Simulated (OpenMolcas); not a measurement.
## Excited-state calculation, with input and output: CH$_{5}$Si (part 1 of 2)

System: CH$_{5}$Si, multiplicity 2.
Method: CASSCF/ANO-R2, sfX2C (OpenMolcas 26.06).

The geometry comes from this level: PBE0-D4/def2-TZVP.

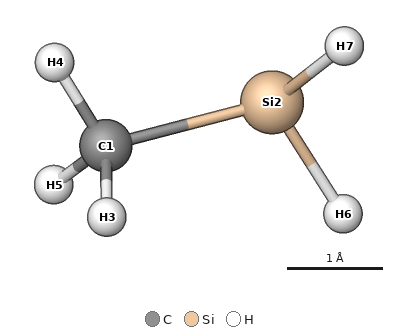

The structure (ball-and-stick view, seen at a tilt; atoms are numbered from 1 in the order of the input). Bond lengths as drawn: C–H 1.09 Å, C–Si 1.87 Å and H–Si 1.49 Å.

**Input file**
```
* CH5Si CASSCF
&gateway
xbas
C.ANO-R2
Si.ANO-R2
H.ANO-R2
End of Basis
zmat
C1
Si2 1 1.87494
H3 1 1.094317 2 110.52863
H4 1 1.091743 3 108.14509 2 -121.48438
H5 1 1.091674 4 108.25734 3 116.95988
H6 2 1.490529 1 111.77425 5 -58.24645
H7 2 1.490422 6 109.46142 1 124.39949
End of ZMAT
ricd
finite
rx2c
&seward
&rasscf
fileorb=$CurrDir/step2.RasOrb
spin=2
nactel=7 0 0
inactive=9
ras2=7
ciroot=4 4 1
orblisting=Nothing
&rassi
nrofjobiphs=1 all
```

Run on 1 thread of AMD EPYC (Zen 3), 176 GiB of memory available, shared host.

Run as:
```bash
export MOLCAS_MEM=1860
pymolcas step3.inp > step3.log
```

**Output**
```
--- Start Module: gateway ---

                                              &GATEWAY

                       available to each process: 1.9 GB of memory, 1 thread

++    Symmetry information:
      ---------------------

                    Character Table for C1

                             E
                    a        1  x, y, xy, Rz, z, xz, Ry, yz, Rx, I
--

++    Basis set information:
      ----------------------

      Basis set label: C.ANO-R...4S4P2D1F.

      Electronic valence basis set:
      ------------------
      Associated Effective Charge   6.000000 au
      Associated Actual Charge      6.000000 au
      Nuclear Model: Finite nucleus - Gaussian distribution
        Gaussian exponent, Xi/bohr**(-2):  6.80775E+08

      Shell  nPrim  nBasis  Cartesian Spherical Contaminant
         s      12       4        X
         p       7       4        X
         d       3       2                 X
         f       2       1                 X

      Basis set label: SI.ANO-R...5S4P3D1F.

      Electronic valence basis set:
      ------------------
      Associated Effective Charge  14.000000 au
      Associated Actual Charge     14.000000 au
      Nuclear Model: Finite nucleus - Gaussian distribution
        Gaussian exponent, Xi/bohr**(-2):  4.34677E+08

      Shell  nPrim  nBasis  Cartesian Spherical Contaminant
         s      16       5        X
         p      11       4        X
         d       7       3                 X
         f       5       1                 X

      Basis set label: H.ANO-R...3S2P1D.

      Electronic valence basis set:
      ------------------
      Associated Effective Charge   1.000000 au
      Associated Actual Charge      1.000000 au
      Nuclear Model: Finite nucleus - Gaussian distribution
        Gaussian exponent, Xi/bohr**(-2):  2.12482E+09

      Shell  nPrim  nBasis  Cartesian Spherical Contaminant
         s       7       3        X
         p       4       2        X
         d       2       1                 X
--

++    Molecular structure info:
      -------------------------

                    ************************************************
                    **** Cartesian Coordinates / bohr, angstrom ****
                    ************************************************

     Center  Label                x              y              z                     x              y              z
        1      C1               0.000000       0.000000       0.000000              0.000000       0.000000       0.000000
        2      SI2              0.000000       0.000000       3.543123              0.000000       0.000000       1.874940
        3      H3               1.936638       0.000000      -0.725182              1.024825       0.000000      -0.383750
        4      H4              -0.960755      -1.671880      -0.733573             -0.508410      -0.884721      -0.388190
        5      H5              -0.961000       1.671611      -0.733498             -0.508540       0.884578      -0.388150
        6      H6               1.242179       2.301961       4.587976              0.657333       1.218145       2.427853
        7      H7               1.250202      -2.297227       4.588282              0.661579      -1.215640       2.428014

                    ***************************************
                    *    InterNuclear Distances / bohr    *
                    ***************************************

               1 C1            2 SI2           3 H3            4 H4            5 H5            6 H6
    1 C1       0.000000
    2 SI2      3.543123        0.000000
    3 H3       2.067959        4.687110        0.000000
    4 H4       2.063095        4.691307        3.345166        0.000000
    5 H5       2.062965        4.691193        3.345244        3.343491        0.000000
    6 H6       5.281246        2.816692        5.831891        6.997372        5.793913        0.000000
    7 H7       5.281343        2.816489        5.829352        5.796683        6.997316        4.599195

               7 H7
    7 H7       0.000000

                    *******************************************
                    *    InterNuclear Distances / angstrom    *
                    *******************************************

               1 C1            2 SI2           3 H3            4 H4            5 H5            6 H6
    1 C1       0.000000
    2 SI2      1.874940        0.000000
    3 H3       1.094317        2.480312        0.000000
    4 H4       1.091743        2.482533        1.770186        0.000000
    5 H5       1.091674        2.482472        1.770227        1.769299        0.000000
    6 H6       2.794715        1.490529        3.086104        3.702850        3.066007        0.000000
    7 H7       2.794766        1.490422        3.084760        3.067472        3.702820        2.433789

               7 H7
    7 H7       0.000000

                    **************************************
                    *    Valence Bond Angles / degree    *
                    **************************************
                          Atom centers                 Phi
                      3 H3       1 C1       4 H4       108.15
                      3 H3       1 C1       5 H5       108.15
                      4 H4       1 C1       5 H5       108.26
                      6 H6       2 SI2      7 H7       109.46
--

            Nuclear Potential Energy             55.68307177 au

--- Stop Module: gateway /rc=_RC_ALL_IS_WELL_ ---
--- Module gateway spent 1 second ---

--- Start Module: seward ---

                                              &SEWARD

                       available to each process: 1.9 GB of memory, 1 thread

               SEWARD will generate:
                  Multipole Moment integrals up to order  2
                  Kinetic Energy integrals
                  Nuclear Attraction integrals (finite nuclei - Gaussian type)
                  One-Electron Hamiltonian integrals
                  Velocity integrals
                  Relativistic X2C integrals
                  Orbital angular momentum around (  0.0561   0.0001   2.3584 )
                  Velocity quadrupole around (  0.0561   0.0001   2.3584 )
                  RI decomposed two-electron repulsion integrals stored Cholesky style
                   - acCD auxiliary basis
                   - CD Threshold:   1.00E-04

                   Integrals are discarded if absolute value <: 1.00E-14
                   Integral cutoff threshold is set to       <: 1.00E-16

            Nuclear Potential Energy             55.68307177 au

      Basis set specifications :
      Symmetry species         a
      Basis functions          142

--- Stop Module: seward /rc=_RC_ALL_IS_WELL_ ---
--- Module seward spent 4 seconds ---

--- Start Module: rasscf ---

                                              &RASSCF

                       available to each process: 1.9 GB of memory, 1 thread

      Header of the ONEINT file:
      --------------------------

      OrdInt status: non-squared

      Cartesian coordinates in angstrom:
      -----------------------------------------------------
      No.  Label        X            Y            Z
      -----------------------------------------------------
       1   C1         0.00000000   0.00000000   0.00000000
       2   SI2        0.00000000   0.00000000   1.87494000
       3   H3         1.02482467   0.00000000  -0.38375003
       4   H4        -0.50840964  -0.88472069  -0.38819030
       5   H5        -0.50853954   0.88457841  -0.38815035
       6   H6         0.65733264   1.21814542   2.42785250
       7   H7         0.66157866  -1.21563996   2.42801403
      -----------------------------------------------------
      Nuclear repulsion energy =   55.68307177

++    Wave function specifications:
      -----------------------------

      Number of closed shell electrons          18
      Number of electrons in active shells       7
      Max number of holes in RAS1 space          0
      Max nr of electrons in RAS3 space          0
      Number of inactive orbitals                9
      Number of active orbitals                  7
      Number of secondary orbitals             126
      Spin quantum number                      0.5
      State symmetry                             1
--

++    Orbital specifications:
      -----------------------

      Symmetry species                           1
                                                 a
      Frozen orbitals                            0
      Inactive orbitals                          9
      Active orbitals                            7
      RAS1 orbitals                              0
      RAS2 orbitals                              7
      RAS3 orbitals                              0
      Secondary orbitals                       126
      Deleted orbitals                           0
      Number of basis functions                142
--

++    CI expansion specifications:
      ----------------------------

      Number of CSFs                           784
      Number of determinants                  1225
      Number of root(s) required                 4
      Root chosen for geometry opt.              4
      CI roots used                              1     2     3     4
      weights                                0.250 0.250 0.250 0.250
      highest root included in the CI            4
      max. size of the explicit Hamiltonian    200
--

++    Optimization specifications:
      ----------------------------

      RASSCF algorithm: LK RI/DF
      Maximum number of macro iterations       200
      Maximum number of SX iterations          100
      Threshold for RASSCF energy            1.000E-08
      Threshold for max MO rotation          1.000E-01
      Threshold for max BLB element          1.000E-04
      Level shift parameter                  5.000E-01
      Make Quasi-Newton update
--

      The MO-coefficients are taken from the file:
      step2.RasOrb
      Title: RASSCF average (pseudo-natural) orbitals

      Total molecular charge    0.00

      ************************************************************************************************************************
      *                                            Wave function control section                                             *
      ************************************************************************************************************************

                                         RASSCF iterations: Energy and convergence statistics
                                         ----------------------------------------------------

          iter iter root      energy       change     param      element    value   shift minimum  type update hh:mm:ss
 Nr of preliminary CI iterations:   4
        1   1    4    0  -330.17948555    0.00E+00   3.98E-05    7  11 1 -9.95E-06   0.47   0.00    SX    NO    0:00:01
        2   1    3    0  -330.17948555   -2.91E-09  -2.22E-05    7  11 1 -5.81E-06   0.47   0.00    SX    NO    0:00:00
        3   1    3    0  -330.17948555   -8.85E-10   1.37E-05    7  11 1 -3.45E-06   0.47   0.00    SX    NO    0:00:00
        4   4    4    0  -330.17948570   -1.48E-07*  1.63E-05    7  15 1 -7.53E-06   0.47   0.00    SX    NO    0:00:00
        5   1    4    0  -330.17948570   -1.05E-09   2.19E-05    7  29 1 -3.96E-06   0.47   1.77    QN   YES    0:00:00
      Convergence after  5 iterations
        6   1    4    0  -330.17948570   -3.59E-10   2.19E-05   12 128 1 -3.13E-06   0.47   1.77    QN   YES    0:00:00

      ************************************************************************************************************************
                                                      Wave function printout:
                       occupation of active orbitals, and spin coupling of open shells (u,d: Spin up or down)
      ************************************************************************************************************************

      Note: transformation to natural orbitals
      has been made, which may change the order of the CSFs.

      printout of CI-coefficients larger than  0.05 for root  1
      energy=    -330.334487
      conf/sym  1111111     Coeff  Weight
             1  222u000   0.98660 0.97339
             4  u222000   0.05476 0.00300
            88  220u002   0.07832 0.00613

      printout of CI-coefficients larger than  0.05 for root  2
      energy=    -330.145958
      conf/sym  1111111     Coeff  Weight
             3  2u22000  -0.14546 0.02116
             5  2220u00   0.73884 0.54589
             6  22200u0   0.63458 0.40269
            39  2u2u0d0  -0.05107 0.00261
           239  2200u02   0.05765 0.00332

      printout of CI-coefficients larger than  0.05 for root  3
      energy=    -330.122811
      conf/sym  1111111     Coeff  Weight
             3  2u22000   0.78243 0.61220
             5  2220u00   0.46594 0.21710
             6  22200u0  -0.35479 0.12587
            27  20220u0   0.09469 0.00897
            39  2u2u0d0   0.05004 0.00250
            65  2u20020  -0.07189 0.00517
           169  2u02002  -0.06137 0.00377

      printout of CI-coefficients larger than  0.05 for root  4
      energy=    -330.114687
      conf/sym  1111111     Coeff  Weight
             3  2u22000  -0.56489 0.31911
             5  2220u00   0.45629 0.20820
             6  22200u0  -0.66689 0.44475
           240  22000u2  -0.05154 0.00266

      Natural orbitals and occupation numbers for root  1
      sym 1:   1.997293   1.992610   1.981397   1.000182   0.001467   0.008254   0.018796

      Natural orbitals and occupation numbers for root  2
      sym 1:   1.991041   1.962809   1.980157   0.062250   0.975348   0.010552   0.017843

      Natural orbitals and occupation numbers for root  3
      sym 1:   1.990214   1.348448   1.979363   1.279901   0.362223   0.022643   0.017209

      Natural orbitals and occupation numbers for root  4
      sym 1:   1.991335   1.666676   1.980845   0.702678   0.008187   0.631616   0.018663

      ************************************************************************************************************************
      *                                                    Final results                                                     *
      ************************************************************************************************************************

++    Final optimization conditions:
      ------------------------------

      Average CI energy                            -330.17948570
      RASSCF energy for state  4                   -330.11468688
      Super-CI energy                                -0.00000000
      RASSCF energy change                            0.00000000
      Max change in MO coefficients               3.335E-05
      Max non-diagonal density matrix element     2.186E-05
      Maximum BLB matrix element                 -3.130E-06
      (orbital pair  12, 128 in symmetry   1)
      Norm of electronic gradient            4.417E-02
--

      Final state energy(ies):
      ------------------------

::    RASSCF root number  1 Total energy:   -330.33448687
::    RASSCF root number  2 Total energy:   -330.14595778
::    RASSCF root number  3 Total energy:   -330.12281127
::    RASSCF root number  4 Total energy:   -330.11468688
      Von Neumann Entropy (Root   1) =  0.62420

      Mulliken population analysis for root number:  1
      -----------------------------------------------

++    Molecular charges:
      ------------------

      Mulliken charges per centre
      ---------------------------

                C1      SI2     H3      H4      H5      H6      H7
      Total    6.4203 13.7915  0.8889  0.8730  0.8730  1.0767  1.0766

      N-E     -0.4203  0.2085  0.1111  0.1270  0.1270 -0.0767 -0.0766

      Total electronic charge=   25.000000

      Total            charge=   -0.000000
--

      Expectation values of various properties for root number:  1
      -----------------------------------------------------------

++    Molecular properties:
      ---------------------

      Charge (e):
                      =   -0.0000
      Dipole Moment (debye):
      Origin of the operator (angstrom)=    0.0297    0.0001    1.2480
                   X= -4.6021E-01               Y= -1.1959E-03               Z= -7.1559E-01           Total=  8.5081E-01
      Quadrupole Moment (debye*angstrom):
      Origin of the operator (angstrom)=    0.0297    0.0001    1.2480
                  XX= -2.2626E+01              XY= -4.7146E-04              XZ=  8.0142E-02              YY= -2.2277E+01
                  YZ= -8.6369E-04              ZZ= -2.2148E+01
      In traceless form (debye*angstrom)
                  XX= -4.1363E-01              XY= -7.0720E-04              XZ=  1.2021E-01              YY=  1.1010E-01
                  YZ= -1.2955E-03              ZZ=  3.0353E-01
--

      Mulliken spin population analysis for root number:  1
      ---------------------------------------------------

++    Molecular charges:
      ------------------

      Mulliken spin population per centre
      ---------------------------

                C1      SI2     H3      H4      H5      H6      H7
      Total    0.0084  0.9469  0.0186  0.0004  0.0004  0.0126  0.0126

      Total electronic spin=    1.000000
--

      LoProp population analysis for root number:  1
      -----------------------------------------------

++    LoProp analysis:
      ----------------
```

Time and hardware: the OpenMolcas run behind this (7 atoms in its input) took 17 s (wall time) on one thread of AMD EPYC 7R43 (Zen 3). The machine was shared, so the time is rough.
